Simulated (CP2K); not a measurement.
# UB3LYP/6-31G(d) (spherical functions) run of C2H5AlF (SMILES [CH2][Al]([CH3])[F])

What is the vertical ionisation energy of C2H5AlF at UB3LYP/6-31G* (spherical functions)? 

Program for the calculation: CP2K 2026.2.

3 further runs of the same task are left out: 2 that didn't finish, 1 set aside as unsound or not needed.

## (1) The structure to begin with

C2H5AlF has 9 atoms, charge 0, and is taken as a doublet. SMILES: `[CH2][Al]([CH3])[F]`. Geometry: relaxed at PBE0-D4/def2-TZVP. This is one conformer, not always the lowest.

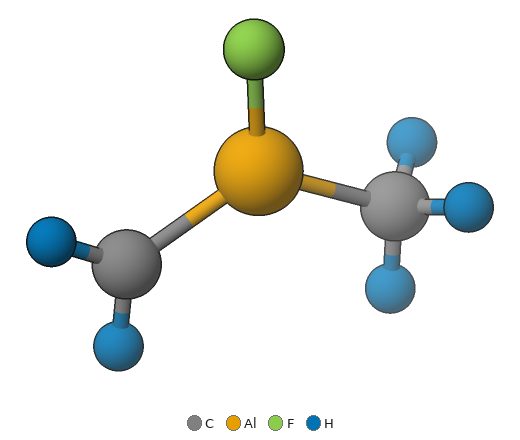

Viewed from a chosen angle; carbon grey, aluminium amber, fluorine green, hydrogen blue.

## (2) The energy at UB3LYP/6-31G(d) (spherical functions)

Input file molecule.xyz:

```xyz
9

C     -0.686400     1.587500    -0.820000
Al    -0.112800    -0.228700    -0.596500
C      0.607100    -1.002300     1.029300
F     -0.253200    -1.209400    -1.924700
H     -1.086800     1.989200    -1.748800
H     -0.649000     2.336800    -0.031000
H     -0.009300    -1.839800     1.370600
H      1.611200    -1.403400     0.860100
H      0.667900    -0.276300     1.843700
```

Input file molecule.inp:

```
&GLOBAL
    PROJECT molecule
    RUN_TYPE ENERGY
    PRINT_LEVEL MEDIUM
&END

&FORCE_EVAL
    METHOD QS
    &DFT
        BASIS_SET_FILE_NAME ./6_31gs.basis
        POTENTIAL_FILE_NAME POTENTIAL
        CHARGE 0
        MULTIPLICITY 2
        SPIN_POLARIZED T
        &QS
            METHOD GAPW
            EPS_DEFAULT 1.0E-10
        &END
        &MGRID
            CUTOFF 280
            REL_CUTOFF 50
            NGRIDS 4
        &END
        # no periodic images
        &POISSON
            PERIODIC NONE
            POISSON_SOLVER MULTIPOLE
        &END
        &SCF
            SCF_GUESS ATOMIC
            EPS_SCF 1.0E-06
            MAX_SCF 50
            &OT ON
                MINIMIZER DIIS
                PRECONDITIONER FULL_ALL
            &END
            &OUTER_SCF
                EPS_SCF 1.0E-06
                MAX_SCF 5
            &END
        &END
        &XC
            &XC_FUNCTIONAL
                &HYB_GGA_XC_B3LYP
                &END
            &END
            # exact exchange
            &HF
                FRACTION 0.2
                &SCREENING
                    EPS_SCHWARZ 1.0E-10
                    SCREEN_ON_INITIAL_P F
                &END
                &INTERACTION_POTENTIAL
                    POTENTIAL_TYPE COULOMB
                &END
                &MEMORY
                    MAX_MEMORY 1050
                &END
            &END
        &END
        # extra output
        &PRINT
            &MOMENTS
                PERIODIC F
                REFERENCE COM
                MAX_MOMENT 1
            &END
            &MO_CUBES
                NLUMO 1
                NHOMO -1
                WRITE_CUBE F
            &END
            &LOWDIN ON
            &END
            &HIRSHFELD OFF
            &END
            &MO_MOLDEN ON
                NDIGITS 8
                NLUMO 1
            &END
        &END
    &END
    &SUBSYS
        &CELL
            ABC [angstrom] 9.7 11.2 10.8
            PERIODIC NONE
        &END
        &TOPOLOGY
            COORD_FILE_NAME molecule.xyz
            COORD_FILE_FORMAT XYZ
            &CENTER_COORDINATES
            &END
        &END
        &KIND C
            BASIS_SET 6-31Gs
            POTENTIAL ALL
            LEBEDEV_GRID 194
            RADIAL_GRID 100
        &END
        &KIND Al
            BASIS_SET 6-31Gs
            POTENTIAL ALL
            LEBEDEV_GRID 194
            RADIAL_GRID 100
        &END
        &KIND F
            BASIS_SET 6-31Gs
            POTENTIAL ALL
            LEBEDEV_GRID 194
            RADIAL_GRID 100
        &END
        &KIND H
            BASIS_SET 6-31Gs
            POTENTIAL ALL
            LEBEDEV_GRID 194
            RADIAL_GRID 100
        &END
    &END
&END
```

Started as:

```console
$ OMP_NUM_THREADS=1 cp2k.psmp -i molecule.inp -o molecule.out
```

Output:

```text
CP2K| version string:                                       CP2K version 2026.2
[...]
 GLOBAL| Method name                                                        CP2K
[...]
 GLOBAL| Run type                                                         ENERGY
[...]
 DFT| Spin unrestricted (spin-polarized) Kohn-Sham calculation               UKS
 DFT| Multiplicity                                                             2
[...]
 DFT| Charge                                                                   0
[...]
 FUNCTIONAL| HYB_GGA_XC_B3LYP:
[...]
 QS| Method:                                                                GAPW
[...]
 QS| Density cutoff [a.u.]:                                                140.0
[...]
 QS| Relative density cutoff [a.u.]:                                        25.0
[...]
                             - Atoms:                                          9
[...]
                             - Spherical basis functions:                     70
[...]
 Number of electrons:                                                         20
[...]
     1 OT DIIS     0.15E+00    6.4     0.16904699      -405.2028640869 -4.05E+02
[...]
     9 OT DIIS     0.15E+00    3.2     0.00000054      -421.5211239813 -2.41E-09
  *** SCF run converged in     9 steps ***
[...]
  Overlap energy of the core charge distribution:               0.00000422834276
  Self energy of the core charge distribution:               -275.78351896121512
  Core Hamiltonian energy:                                   -149.63829522873081
  Hartree energy:                                              74.30687057703000
  Exchange-correlation energy:                                -11.33418541994526
  Hartree-Fock Exchange energy:                                -8.09181370322110
[...]
                     Mulliken Population Analysis
 #  Atom  Element  Kind  Atomic population (alpha,beta) Net charge  Spin moment
       1     C        1         3.757654     2.744450    -0.502105     1.013204
       2     Al       2         6.119957     6.047587     0.832456     0.072370
       3     C        1         3.353633     3.359929    -0.713563    -0.006296
       4     F        3         4.732603     4.724583    -0.457186     0.008020
       5     H        4         0.392381     0.437338     0.170281    -0.044957
       6     H        4         0.396996     0.442016     0.160988    -0.045020
       7     H        4         0.414917     0.413665     0.171418     0.001252
       8     H        4         0.414605     0.413370     0.172024     0.001235
       9     H        4         0.417253     0.417061     0.165686     0.000192
 # Total charge and spin       20.000000    19.000000    -0.000000     1.000000
[...]
  Dipole moment [Debye]
    X=  0.1082232E+00 Y=  0.1233336E+01 Z=  0.1418888E+01  Total=      1.8831021
[...]
 HOMO - LUMO gap [eV] :    4.946209
 ENERGY| Total FORCE_EVAL ( QS ) energy [hartree]           -421.521123981294068
[...]
```

It took 3.3 min on 1 thread of Arm Neoverse V1, shared host; peak memory 0.85 GiB.

## (3) The singlet cation, same level

Input file mol.inp:

```
&global
  project mol
  run_type ENERGY
  print_level MEDIUM
&end global
&force_eval
  method Quickstep
  &dft
    basis_set_file_name ./6_31gs.basis
    potential_file_name POTENTIAL
    charge 1
    # Quickstep
    &qs
      method GAPW
      eps_default 1.0E-10
    &end qs
    &mgrid
      cutoff 280
      rel_cutoff 50
      ngrids 4
    &end mgrid
    &poisson
      periodic NONE
      poisson_solver MULTIPOLE
    &end poisson
    &scf
      scf_guess ATOMIC
      eps_scf 1.0E-06
      max_scf 50
      &ot
        minimizer DIIS
        preconditioner FULL_ALL
      &end ot
      &outer_scf
        eps_scf 1.0E-06
        max_scf 5
      &end outer_scf
    &end scf
    # exchange and correlation
    &xc
      &xc_functional
        &hyb_gga_xc_b3lyp
        &end hyb_gga_xc_b3lyp
      &end xc_functional
      # exact exchange
      &hf
        fraction 0.2
        &screening
          eps_schwarz 1.0E-10
        &end screening
        &memory
          max_memory 1050
        &end memory
      &end hf
    &end xc
    # extra output
    &print
      &moments
        periodic F
        reference COM
        max_moment 1
      &end moments
      &mo_cubes
        nlumo 5
        nhomo -1
        write_cube F
      &end mo_cubes
      &lowdin ON
      &end lowdin
      &hirshfeld OFF
      &end hirshfeld
    &end print
  &end dft
  &subsys
    # box in angstrom
    &cell
      abc 9.7 11.2 10.8
      periodic NONE
    &end cell
    &coord
      C      3.901400     6.939000     4.620500
      Al     4.475000     5.122800     4.844000
      C      5.194900     4.349200     6.469800
      F      4.334600     4.142100     3.515800
      H      3.501000     7.340700     3.691700
      H      3.938800     7.688300     5.409500
      H      4.578500     3.511700     6.811100
      H      6.199000     3.948100     6.300600
      H      5.255700     5.075200     7.284200
    &end coord
    &kind C
      basis_set 6-31Gs
      potential ALL
      lebedev_grid 194
      radial_grid 100
    &end kind
    &kind Al
      basis_set 6-31Gs
      potential ALL
      lebedev_grid 194
      radial_grid 100
    &end kind
    &kind F
      basis_set 6-31Gs
      potential ALL
      lebedev_grid 194
      radial_grid 100
    &end kind
    &kind H
      basis_set 6-31Gs
      potential ALL
      lebedev_grid 194
      radial_grid 100
    &end kind
  &end subsys
&end force_eval
```

Started as:

```console
$ OMP_NUM_THREADS=1 cp2k.psmp mol.inp > mol.out
```

Output (excerpt; [...] marks lines left out):

```text
CP2K| version string:                                       CP2K version 2026.2
[...]
 GLOBAL| Method name                                                        CP2K
[...]
 GLOBAL| Run type                                                         ENERGY
[...]
 DFT| Spin restricted Kohn-Sham (RKS) calculation                            RKS
 DFT| Multiplicity                                                             1
[...]
 DFT| Charge                                                                   1
[...]
 FUNCTIONAL| HYB_GGA_XC_B3LYP:
[...]
 QS| Method:                                                                GAPW
[...]
 QS| Density cutoff [a.u.]:                                                140.0
[...]
 QS| Relative density cutoff [a.u.]:                                        25.0
[...]
                             - Atoms:                                          9
[...]
                             - Spherical basis functions:                     70
[...]
 Number of electrons:                                                         38
[...]
     1 OT DIIS     0.15E+00    5.1     0.37009903      -402.8771627525 -4.03E+02
[...]
    10 OT DIIS     0.15E+00    1.8     0.00000032      -421.1679502572 -5.24E-10
  *** SCF run converged in    10 steps ***
[...]
  Overlap energy of the core charge distribution:               0.00000422834276
  Self energy of the core charge distribution:               -275.78351896121512
  Core Hamiltonian energy:                                   -150.00493305963295
  Hartree energy:                                              74.73988227508988
  Exchange-correlation energy:                                -11.07353757838422
  Hartree-Fock Exchange energy:                                -8.02901580457903
[...]
                     Mulliken Population Analysis
 #  Atom  Element  Kind  Atomic population                           Net charge
       1     C        1          6.156587                             -0.156587
       2     Al       2         12.071948                              0.928052
       3     C        1          6.704414                             -0.704414
       4     F        3          9.388204                             -0.388204
[...]
  Dipole moment [Debye]
    X= -0.1653550E+01 Y=  0.7354066E+01 Z=  0.1528189E+01  Total=      7.6910263
[...]
 HOMO - LUMO gap [eV] :    0.975331
 ENERGY| Total FORCE_EVAL ( QS ) energy [hartree]           -421.167950257161067
[...]
```

Wall time 1.9 min (1 thread of Arm Neoverse V1, shared host); peak memory 0.69 GiB.

## (4) Summary of results

At UB3LYP/6-31G* (spherical functions):

| quantity | value |
| --- | --- |
| doublet C2H5AlF: total energy | -421.52112 Eh |
| doublet C2H5AlF: dipole moment | 1.88 D |
| doublet C2H5AlF: HOMO energy (highest over α and β) | -6.64 eV |
| doublet C2H5AlF: LUMO energy (lowest over α and β) | -2.79 eV |
| doublet C2H5AlF: ⟨S²⟩ | 0.753 |
| singlet cation: total energy | -421.16795 Eh |
| singlet cation: HOMO energy | -13.33 eV |
| singlet cation: LUMO energy | -12.35 eV |
| singlet cation: HOMO–LUMO gap | 0.98 eV |
| vertical ionisation energy (to the singlet cation) | 9.610 eV |

What this shows: Removing an electron at fixed nuclei costs 9.61 eV (927 kJ/mol). Only the singlet of the ionised species was computed; a triplet could lie lower.
